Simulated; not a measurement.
# Band structure of WTeS

A single layer of WTeS with a hexagonal cell, 3.4 Å from its lowest to its highest nuclei; a = 3.317 Å in the plane. The plot shows bands computed with PBEsol (a plane-wave cutoff of 420 eV and 6 × 6 × 1 k-points). Dots are the computed points. Zero is the top of the valence band.

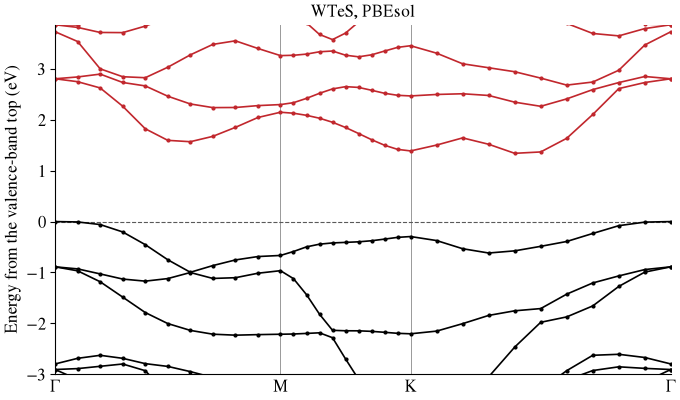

Along this path the valence-band top lies at Γ and the conduction-band bottom between K and Γ (about 40 % of the way from K). That makes an indirect gap of 1.34 eV. Vertical transitions start at 1.68 eV, at K. PBEsol as a rule gives too small a gap, so the measured one is probably larger. Spin–orbit coupling is left out.

| point | highest filled (eV) | lowest empty (eV) | difference (eV) |
| --- | --- | --- | --- |
| Γ | 0.00 | 2.81 | 2.81 |
| M | −0.67 | 2.15 | 2.81 |
| K | −0.29 | 1.39 | 1.68 |

Run time: 3.6 s on 4 threads of Arm Neoverse V2, shared host (SCF and bands, PBEsol, TeWS, 3 atoms, k-mesh 6×6×1, cutoff 420 eV).
